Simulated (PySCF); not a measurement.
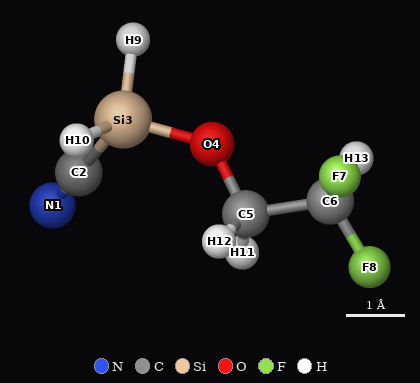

*The structure (ball-and-stick view, seen at a tilt; atoms are numbered from 1 in the order of the input).*

# Run report: C3H5F2NOSi, NMR shielding calculation

- system: C3H5F2NOSi, SMILES N#C[SiH2]OCC(F)F
- method: GIAO PBE0/pcSseg-1 NMR shielding, non-relativistic, gas phase (PySCF 2.14.0)

The geometry comes from this level: GFN2-xTB. Figures and captions count atoms from 1; the log counts them from 0 in places.

**Input file**
```
{"job": {"kind": "nmr", "xc": "PBE0", "basis": "pcSseg-1"}, "charge": 0, "multiplicity": 1}
N      3.279429    -1.822078     0.338934
C      2.708971    -0.839373     0.193844
Si     1.750121     0.755763    -0.048880
O      0.167293     0.495057     0.201462
C     -0.745319    -0.318557    -0.455375
C     -2.152067     0.039444     0.020160
F     -2.612011     1.140001    -0.615543
F     -3.015636    -0.958485    -0.276839
H      2.015159     1.675882     1.039716
H      2.049555     1.161938    -1.421645
H     -0.563665    -1.374081    -0.219192
H     -0.694764    -0.184075    -1.541945
H     -2.191454     0.229050     1.103065
```

The first line tells a small driver script what to run in PySCF; the rest is the geometry in Å.

Machine: 1 CPU thread, shared host.

Launched with:
```bash
OMP_NUM_THREADS=1 python <driver script> task.json out
```

**The program's output**
```
coarse grid: 12304 points
cycle   1  E = -735.6281274233  dE =  1.053e+00  |g| = 9.299e-01  |ddm| = 3.238e+00
cycle   2  E = -735.3671319148  dE =  2.610e-01  |g| = 1.517e+00  |ddm| = 1.490e+00
cycle   3  E = -735.7691161589  dE = -4.020e-01  |g| = 2.393e-01  |ddm| = 1.013e+00
cycle   4  E = -735.7789843241  dE = -9.868e-03  |g| = 1.010e-01  |ddm| = 1.639e-01
cycle   5  E = -735.7810008951  dE = -2.017e-03  |g| = 2.424e-02  |ddm| = 6.663e-02
cycle   6  E = -735.7811090340  dE = -1.081e-04  |g| = 7.114e-03  |ddm| = 2.090e-02
cycle   7  E = -735.7811164697  dE = -7.436e-06  |g| = 1.503e-03  |ddm| = 4.980e-03
final grid: 117824 points
cycle   8  E = -735.8498378394  dE = -2.793e-05  |g| = 1.014e-02  |ddm| = 1.976e-02
cycle   9  E = -735.8498152206  dE =  2.262e-05  |g| = 1.534e-02  |ddm| = 1.503e-02
cycle  10  E = -735.8498553167  dE = -4.010e-05  |g| = 1.474e-03  |ddm| = 9.737e-03
cycle  11  E = -735.8498557083  dE = -3.916e-07  |g| = 6.765e-04  |ddm| = 1.208e-03
cycle  12  E = -735.8498557963  dE = -8.799e-08  |g| = 1.859e-04  |ddm| = 4.340e-04
cycle  13  E = -735.8498558032  dE = -6.931e-09  |g| = 5.252e-05  |ddm| = 1.395e-04
cycle  14  E = -735.8498558037  dE = -4.350e-10  |g| = 1.327e-05  |ddm| = 3.720e-05
```

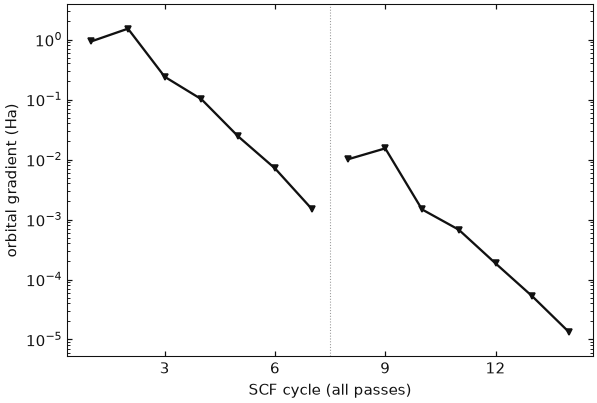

*Convergence of the self-consistent field: orbital gradient against the SCF cycle. The dotted line marks the change from a coarse to the final integration grid.*

The first 7 cycles use a coarse grid, the final grid takes over at cycle 8, and the field converges after 14 cycles in all.

```
converged SCF energy = -735.8498558037

GIAO shielding tensors (ppm)
atom      isotropic    diamagn.    paramagn.     s11        s22        s33       span
  0 N      -96.324     337.432    -433.757   -299.793   -283.260    294.079    593.872
  1 C       63.153     263.659    -200.506    -50.858    -47.187    287.504    338.362
  2 Si     403.007     879.530    -476.524    334.859    403.090    471.071    136.211
  3 O      318.009     399.176     -81.168    277.072    326.281    350.673     73.601
  4 C      116.654     245.980    -129.326     96.594    105.564    147.805     51.211
  5 C       63.707     242.254    -178.547     49.710     66.422     74.990     25.280
  6 F      308.912     470.707    -161.796    222.860    337.265    366.610    143.750
  7 F      316.624     468.528    -151.903    212.618    331.934    405.321    192.702
  8 H       26.768      28.414      -1.646     22.977     25.205     32.122      9.145
  9 H       26.675      28.148      -1.473     23.164     25.354     31.508      8.344
 10 H       27.444      31.220      -3.776     22.508     28.426     31.398      8.890
 11 H       27.716      29.843      -2.127     24.121     27.515     31.514      7.393
 12 H       25.414      28.312      -2.898     23.585     24.807     27.852      4.267
```

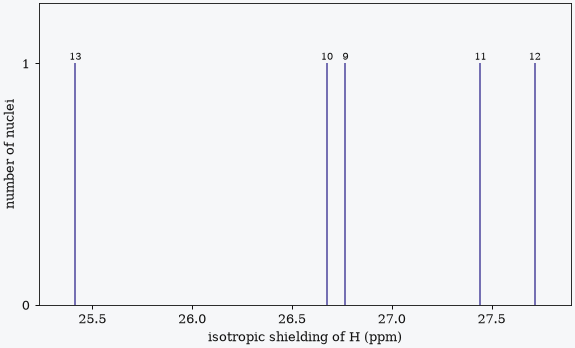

*Isotropic shieldings of the hydrogen nuclei in this fixed geometry, labelled by atom number; shielding grows to the right, so chemical shift grows to the left.*

The least shielded is H13 (25.4 ppm), the most shielded H12 (27.7 ppm).

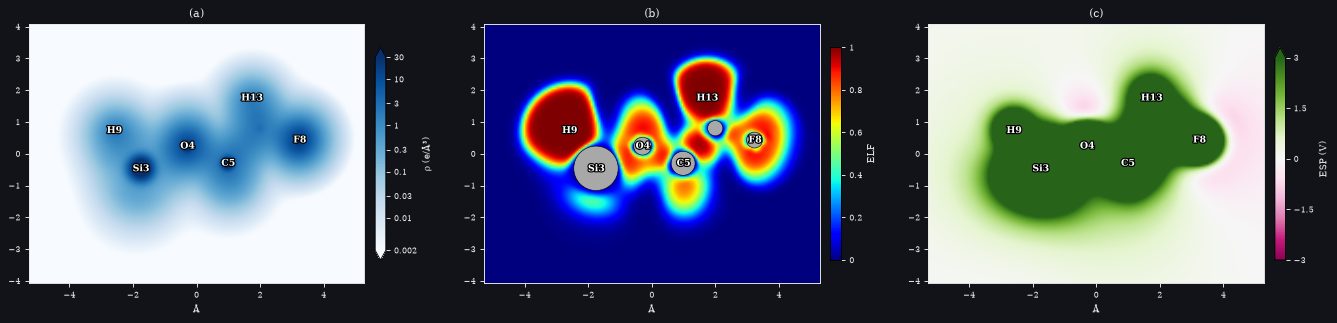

*(a) electron density; (b) electron localisation function; (c) molecular electrostatic potential on the plane of atoms O4, Si3 and H9. Grey discs, where drawn, cover atomic cores.*

Atoms in the plane: Si, O, C, F and H. C–O (1.39 Å): ρ at the midpoint is about 2.1 e/Å³, with its minimum of 1.8 e/Å³ about 0.5 Å from C; the ELF peaks at about 0.90 between the atoms (a shared but strongly polarised pair). Si–O (1.62 Å): ρ is about 1.2 e/Å³ halfway; the ELF peaks at about 0.85 between the atoms (a polar covalent bond).

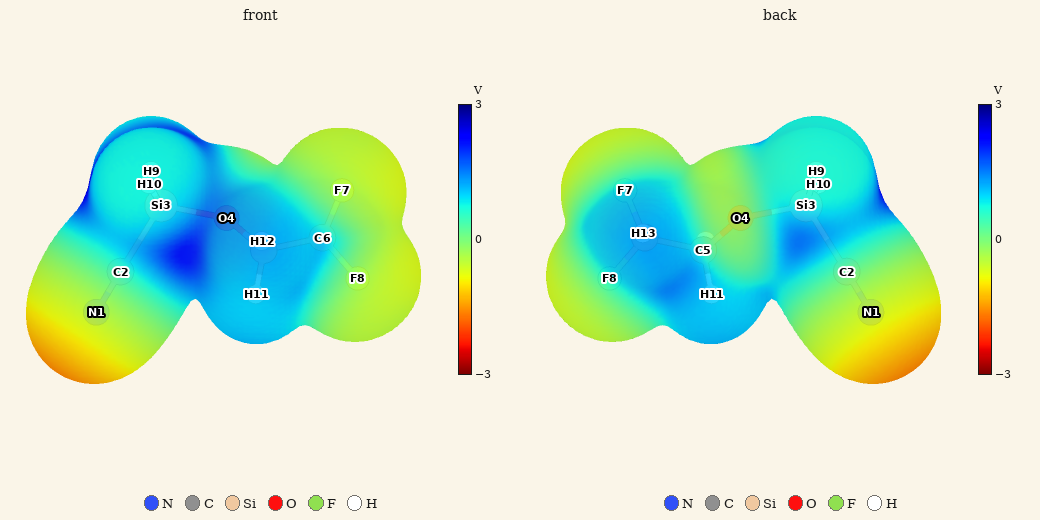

*The electrostatic potential painted on the density surface at 0.002 e/bohr³, seen face on and from behind; red is negative and blue positive.*

A positive charge is drawn to the negative regions and a negative charge to the positive ones.

**Results in brief**

```csv
quantity,value
outcome,converged
total energy,−735.849856 hartree
HOMO,−9.38 eV
LUMO,−1.24 eV
dipole moment,2.11 D
"isotropic shielding, N",−96.3 ppm
"isotropic shielding, C",63.2 to 116.7 ppm
"isotropic shielding, Si",403.0 ppm
"isotropic shielding, O",318.0 ppm
"isotropic shielding, F",308.9 to 316.6 ppm
wall time,32 s
peak memory,0.74 GiB
```

Hardware used: one thread of Arm Neoverse V1. The machine was shared with other jobs.
